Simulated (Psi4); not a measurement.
**BHLYP/cc-pVDZ run of C3H8O2 (2-methoxyethanol)**

What is the vertical ionisation energy of C3H8O2 (2-methoxyethanol) at BHLYP/cc-pVDZ? 

The calculation is run with Psi4 1.11.

1 further run of the same task is left out (it didn't finish). Runs told in other sessions of the task aren't counted.

**1. The system as given**

C3H8O2 has 13 atoms, charge 0, and is taken as a singlet. As SMILES, `COCCO`. Geometry: relaxed at PBE0-D4/def2-TZVP. This is one conformer, not always the lowest.

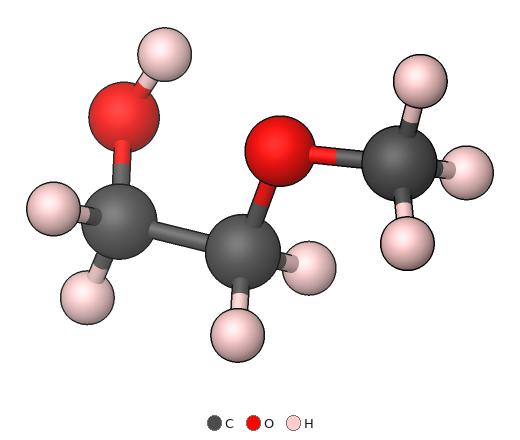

The structure, seen from a chosen angle (carbon dark grey, oxygen red, hydrogen pink).

**2. Energy and gradient at BHLYP/cc-pVDZ**

c3h8o2.py reads:

```python
import psi4

psi4.set_memory(2200000000)
psi4.set_num_threads(1)
psi4.core.set_output_file('c3h8o2.out', False)

geom = psi4.geometry("""
C      3.51464493     0.56901543     1.02313552
O      0.89083579     0.31301424     1.26105204
C     -0.24504079    -0.75942424    -0.89043895
C     -3.06371848    -0.69309485    -0.48637771
O     -3.95716209     1.79423826    -0.20074561
H      4.43530060    -1.27342974     0.76322259
H      4.21915372     1.42717786     2.75843322
H      4.01572471     1.78384477    -0.58392537
H      0.25520751     0.33888459    -2.58376584
H      0.40387227    -2.71659469    -1.16754839
H     -4.01799238    -1.50240786    -2.12868199
H     -3.53955152    -1.85501186     1.16845546
H     -2.91123648     2.57382588     1.06720393
units bohr
symmetry c1
""")

options = {'basis': 'cc-pVDZ', 'reference': 'rks', 'puream': True, 'e_convergence': 1e-09, 'd_convergence': 1e-08, 'scf_type': 'pk', 'dft_radial_points': 99, 'dft_spherical_points': 590}
psi4.set_options(options)

energy_value, wavefunction = psi4.gradient('BHHLYP', molecule=geom, return_wfn=True)
psi4.oeprop(wavefunction, 'DIPOLE', 'WIBERG_LOWDIN_INDICES', 'LOWDIN_CHARGES', title='BHHLYP')
print('gradient / Eh bohr^-1')
print(energy_value.np.round(6))
print(f'energy = {wavefunction.energy():.10f} Eh')
```

Command:

```bash
$ python c3h8o2.py
```

c3h8o2.out:

```text
[...]
  Running in c1 symmetry.
[...]
  Nuclear repulsion =  194.033871921301653
[...]
  Multiplicity = 1
[...]
  Nalpha       = 21
  Nbeta        = 21
[...]
    Number of basis functions: 110
[...]
   @RKS iter   1:  -269.22677792400225   -4.89622e-01   5.62687e-03 DIIS/ADIIS
[...]
   @RKS iter  11:  -269.41366186490325   -8.81073e-12   5.23973e-09 DIIS
[...]
  @RKS Final Energy:  -269.41366186490325
   => Energetics <=
    Nuclear Repulsion Energy =            194.0338719213016532
    One-Electron Energy =                -751.1499906483434188
    Two-Electron Energy =                 306.6247163261927540
    DFT Exchange-Correlation Energy =     -18.9222594640542141
    Empirical Dispersion Energy =           0.0000000000000000
    VV10 Nonlocal Energy =                  0.0000000000000000
    Total Energy =                       -269.4136618649032471
[...]
  -Total Gradient:
     Atom            X                  Y                   Z
    ------   -----------------  -----------------  -----------------
       1        0.002912635691     0.000044676639    -0.000764841021
       2       -0.001273833692     0.000486832014     0.003261241980
       3       -0.000162908738    -0.000503307609    -0.001745074384
       4        0.001448346888    -0.004144392431    -0.001284921300
       5       -0.004398223483     0.001269247463    -0.002228130084
       6       -0.000210057221     0.000114218067     0.000064139934
       7       -0.000275539271    -0.000225028003    -0.000502760161
       8       -0.000283355147    -0.000081693755     0.000118805960
       9        0.000167371216     0.000100818571    -0.000316877797
      10       -0.000239532411    -0.000239686762     0.000063023945
      11        0.000362205117     0.000051232402     0.000149009167
      12       -0.000225741134     0.000332352058     0.000055728766
[...]
 Multipole Moments:
 ------------------------------------------------------------------------------------
     Multipole            Electronic (a.u.)      Nuclear  (a.u.)        Total (a.u.)
 ------------------------------------------------------------------------------------
 L = 1.  Multiply by 2.5417464519 to convert [e a0] to [Debye]
 Dipole X            :         -2.8626738            3.6941913            0.8315175
 Dipole Y            :          1.3892066           -1.7444300           -0.3552234
 Dipole Z            :          0.9135439           -0.9750171           -0.0614731
 Magnitude           :                                                    0.9063024
[...]
```

On the terminal:

```text
gradient / Eh bohr^-1
[[ 2.913e-03  4.500e-05 -7.650e-04]
 [-1.274e-03  4.870e-04  3.261e-03]
 [-1.630e-04 -5.030e-04 -1.745e-03]
 [ 1.448e-03 -4.144e-03 -1.285e-03]
 [-4.398e-03  1.269e-03 -2.228e-03]
 [-2.100e-04  1.140e-04  6.400e-05]
 [-2.760e-04 -2.250e-04 -5.030e-04]
 [-2.830e-04 -8.200e-05  1.190e-04]
 [ 1.670e-04  1.010e-04 -3.170e-04]
 [-2.400e-04 -2.400e-04  6.300e-05]
 [ 3.620e-04  5.100e-05  1.490e-04]
 [-2.260e-04  3.320e-04  5.600e-05]
 [ 2.175e-03  2.793e-03  3.131e-03]]
energy = -269.4136618649 Eh
```

Run time: 77 s. Hardware: 1 thread of Intel Xeon Platinum 8259CL at 2.50GHz (Skylake/Cascade Lake), shared host; peak memory 0.95 GiB.

**3. The doublet cation: a single-point energy at UBHLYP/cc-pVDZ**

c3h8o2.py reads:

```python
import psi4

psi4.set_memory('2200 MB')
psi4.set_num_threads(1)
psi4.set_output_file('c3h8o2.out', False)

geom = psi4.geometry("""
1 2
C      3.51464493     0.56901543     1.02313552
O      0.89083579     0.31301424     1.26105204
C     -0.24504079    -0.75942424    -0.89043895
C     -3.06371848    -0.69309485    -0.48637771
O     -3.95716209     1.79423826    -0.20074561
H      4.43530060    -1.27342974     0.76322259
H      4.21915372     1.42717786     2.75843322
H      4.01572471     1.78384477    -0.58392537
H      0.25520751     0.33888459    -2.58376584
H      0.40387227    -2.71659469    -1.16754839
H     -4.01799238    -1.50240786    -2.12868199
H     -3.53955152    -1.85501186     1.16845546
H     -2.91123648     2.57382588     1.06720393
units bohr
symmetry c1
""")

options = {'reference': 'uks', 'puream': True, 'e_convergence': 1e-09, 'd_convergence': 1e-08, 'scf_type': 'pk', 'dft_radial_points': 99, 'dft_spherical_points': 590, 'maxiter': 100}
psi4.set_options(options)

e, wfn = psi4.energy("bhhlyp/cc-pVDZ", molecule=geom, return_wfn=True)
print(f'bhhlyp/cc-pVDZ energy: {e:.10f} Eh')
```

Command:

```bash
$ python c3h8o2.py
```

c3h8o2.out:

```text
[...]
  Running in c1 symmetry.
[...]
  Nuclear repulsion =  194.033871921301653
[...]
  Multiplicity = 2
[...]
  Nalpha       = 21
  Nbeta        = 20
[...]
    Number of basis functions: 110
[...]
   @UKS iter   1:  -268.89987435572039   -1.62719e-01   4.99558e-03 DIIS/ADIIS
[...]
   @UKS iter  21:  -269.04706963861724   -1.44951e-11   7.34460e-09 DIIS
[...]
   @S^2 Observed:                7.569833642E-01
[...]
    Orbital Energies [Eh]
    ---------------------
    Alpha Occupied:
       1A    -20.120644     2A    -19.856218     3A    -10.899206
       4A    -10.892384     5A    -10.825739     6A     -1.567789
       7A     -1.334588     8A     -1.132606     9A     -1.034540
      10A     -0.944113    11A     -0.909398    12A     -0.866560
      13A     -0.831126    14A     -0.761053    15A     -0.729671
      16A     -0.700626    17A     -0.694012    18A     -0.672062
      19A     -0.663782    20A     -0.582199    21A     -0.520576
    Alpha Virtual:
      22A     -0.114256    23A     -0.080488    24A     -0.065091
      25A     -0.052974    26A     -0.032510    27A     -0.028151
[...]
  @UKS Final Energy:  -269.04706963861724
   => Energetics <=
    Nuclear Repulsion Energy =            194.0338719213016532
    One-Electron Energy =                -740.6193702445411873
    Two-Electron Energy =                 296.2619008936253522
    DFT Exchange-Correlation Energy =     -18.7234722090030417
    Empirical Dispersion Energy =           0.0000000000000000
    VV10 Nonlocal Energy =                  0.0000000000000000
    Total Energy =                       -269.0470696386172449
  UHF NO Occupations:
  HONO-2 :   19  A 1.9992255
  HONO-1 :   20  A 1.9982856
[...]
 Multipole Moments:
 ------------------------------------------------------------------------------------
     Multipole            Electronic (a.u.)      Nuclear  (a.u.)        Total (a.u.)
 ------------------------------------------------------------------------------------
 L = 1.  Multiply by 2.5417464519 to convert [e a0] to [Debye]
 Dipole X            :         -1.1959514            3.6941913            2.4982400
 Dipole Y            :          1.0736547           -1.7444300           -0.6707753
 Dipole Z            :          1.0130150           -0.9750171            0.0379979
 Magnitude           :                                                    2.5870033
[...]
```

On the terminal:

```text
bhhlyp/cc-pVDZ energy: -269.0470696386 Eh
```

Run time: 2.3 min. Hardware: 1 thread of Intel Xeon Platinum 8259CL at 2.50GHz (Skylake/Cascade Lake), shared host; peak memory 0.95 GiB.

**4. Summary of results**

Level: BHLYP/cc-pVDZ.

| quantity | value |
| --- | --- |
| singlet C3H8O2: total energy | -269.41366 Eh |
| singlet C3H8O2: dipole moment | 2.30 D |
| singlet C3H8O2: HOMO energy | -9.09 eV |
| singlet C3H8O2: LUMO energy | 2.67 eV |
| singlet C3H8O2: HOMO–LUMO gap | 11.76 eV |
| singlet C3H8O2: largest force on an atom | 0.262 eV/Å |
| doublet cation: total energy | -269.04707 Eh |
| doublet cation: HOMO energy (highest over α and β) | -14.16 eV |
| doublet cation: LUMO energy (lowest over α and β) | -10.87 eV |
| doublet cation: ⟨S²⟩ | 0.757 |
| vertical ionisation energy (to the doublet cation) | 9.975 eV |

What this shows: Removing an electron at fixed nuclei costs 9.98 eV (962 kJ/mol). The largest force (singlet C3H8O2) is 0.26 eV/Å: the shape isn't a stationary point for this species at this level. The negative HOMO energy of the first species, 9.09 eV, lies 0.89 eV below that difference.
